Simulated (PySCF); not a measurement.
# C3H7O, doublet, SMILES `CCC[O]`: electronic structure

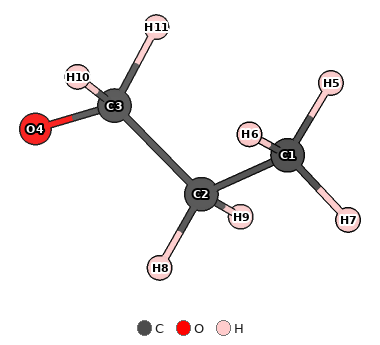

The molecule, with its atoms numbered as below. No frequency check shows the geometry to be a minimum.

Geometry (Å), atoms numbered from 1:

```
C1       1.8045    0.1848    0.0005
C2       0.4777   -0.5618   -0.0007
C3      -0.7198    0.3917   -0.0014
O4      -1.9202   -0.1269    0.0009
H5       1.8949    0.8153   -0.8812
H6       1.8937    0.8144    0.8844
H7       2.6331   -0.5184    0.0007
H8       0.4058   -1.2071    0.8782
H9       0.4070   -1.2062   -0.8792
H10     -0.6239    1.1141    0.8544
H11     -0.6227    1.1150   -0.8544
```

### 1. Bonding charge

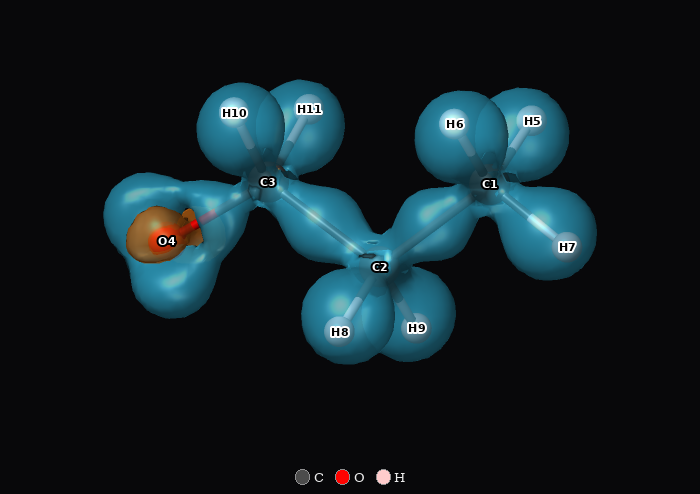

Deformation density (molecule less spherical, spin-averaged free atoms at the same positions), surfaces at ±0.16 e/Å³; light blue: gain, orange: loss.

PySCF calculation, TPSSh/def2-SVP, gas phase; geometry: GFN2-xTB. The stability of the open-shell solution wasn't checked. GFN2-xTB doesn't know the spin state, so this open-shell geometry is rough.

Q: Describe the bonding that the map shows.

A: C1–H7: +0.67 e/Å³ at the bond critical point (bond length 1.09 Å, Mayer order 1.0). C2–H9 and C2–H8: +0.66 e/Å³ at the bond critical point (bond length 1.09 Å, Mayer order 0.9). C1–H5 and C1–H6: +0.66 e/Å³ at the bond critical point (bond length 1.09 Å, Mayer order 1.0). C3–H11 and C3–H10: +0.59 e/Å³ at the bond critical point (bond length 1.12 Å, Mayer order 0.9). C2–C3: +0.49 e/Å³ at the bond critical point (bond length 1.53 Å, Mayer order 1.0). C1–C2: +0.44 e/Å³ at the bond critical point (bond length 1.52 Å, Mayer order 1.1). C3–O4: +0.32 e/Å³ at the bond critical point (bond length 1.31 Å, Mayer order 1.3). In all, 2.3 electrons gather in the regions of gain relative to the promolecule.

Q: Where do the Hirshfeld charges lie?

A: The highest Hirshfeld charge is on H10 and H11 (+0.05 e), the lowest on O4 (−0.13 e).

```
atom  charge (e)
  C1       −0.10
  C2       −0.06
  C3       +0.02
  O4       −0.13
  H5       +0.03
  H6       +0.03
  H7       +0.04
  H8       +0.03
  H9       +0.03
 H10       +0.05
 H11       +0.05
```

### 2. Bond critical points

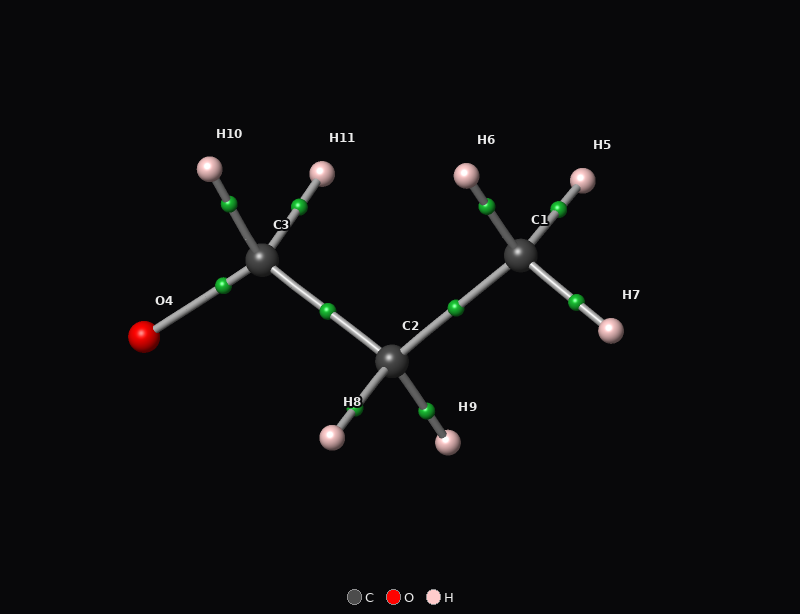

Molecular graph of the electron density (QTAIM): bond paths, bond critical points (green), ring points (magenta, if any); weak paths are dashed.

Q: How many critical points of each kind are there, and does the count close?

A: 11 nuclei, 10 bond, 0 ring and 0 cage critical points: 11 − 10 + 0 − 0 = 1, as the Poincaré–Hopf relation requires.

Q: Give the properties at the bond critical points.

A:
```csv
bond,length (Å),ρ (a.u.),∇²ρ (a.u.),ε,H (a.u.)
C3–O4,1.308,0.327,−0.12,0.02,−0.539
C1–H7,1.087,0.278,−1.01,0.00,−0.299
C1–H5 (2 alike),1.088,0.277,−1.00,0.00,−0.298
C2–H9 (2 alike),1.092,0.277,−0.99,0.00,−0.294
C3–H11 (2 alike),1.123,0.257,−0.86,0.04,−0.258
C2–C3,1.531,0.249,−0.58,0.04,−0.201
C1–C2,1.522,0.245,−0.56,0.01,−0.196
```

Q: What kind of interaction is C1–C2?

A: Shared-shell (covalent): ρ = 0.245, ∇²ρ = −0.56, H = −0.196 a.u.

### 3. Electrostatic potential

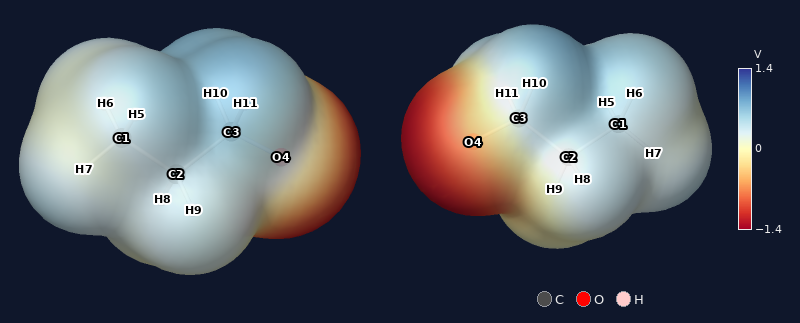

Electrostatic potential on the surface of electron density 0.001 a.u. (back view left, front view right).

Q: Where are the extremes of the potential on the surface?

A: Highest: 0.74 V, 1.4 Å from H10, and at like points elsewhere. Further maxima include 0.46 V, 1.4 Å from H7; 0.38 V, 1.4 Å from H9. Lowest: −1.31 V, 1.7 Å from O4. Further minima include 0.12 V, about equally far (1.7 Å) from H5 and H7, over C1 (1.9 Å). The surface is sampled at points, so like sites can differ by a few per cent and only the strongest of them is named.

### 4. Spin density

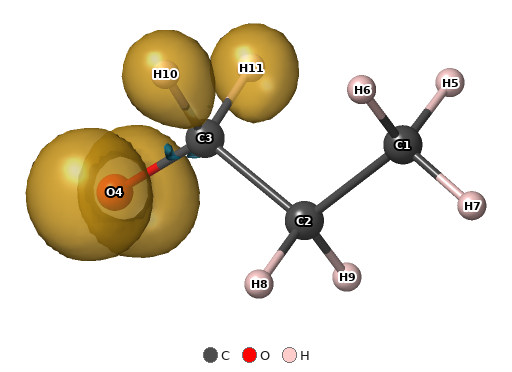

Spin density ρα − ρβ at ±0.05 e/Å³ (yellow: excess α, teal: excess β).

Q: How is the spin shared among the atoms?

A: Hirshfeld spin populations: O4 +0.77, H10 and H11 +0.08 and C3 +0.07. ⟨S²⟩ = 0.75, as for a pure state.

### 5. Removing or adding an electron

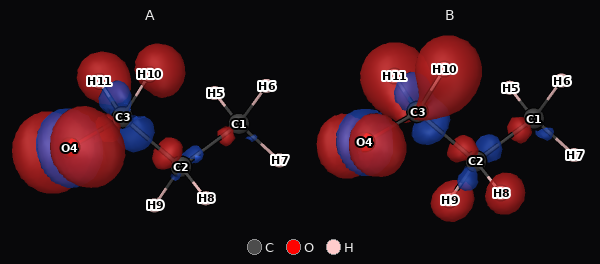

The two Fukui functions at ±0.05 e/Å³ (red positive, blue negative).

Computed with PySCF, PBE0/def2-SVPD, geometry: GFN2-xTB. GFN2-xTB doesn't know the spin state, so this open-shell geometry is rough.

Q: Which panel is f⁻ (electron removed) and which f⁺ (electron added)?

A: A is f⁺, B is f⁻. f⁻ (Hirshfeld-condensed) is largest on O4 (0.28) and H10 and H11 (0.15 each); the vertical ionisation energy is 11.54 eV (to the singlet cation, which needn't be its lowest state). f⁺ (Hirshfeld-condensed) is largest on O4 (0.48); the vertical electron affinity is 1.40 eV (to the singlet anion, which needn't be its lowest state; the anion's highest orbital has positive energy, so this value and f⁺ depend on the basis).

The PySCF runs shown took 32 s and 57 s on 1 thread of Arm Neoverse V2, on a shared host.
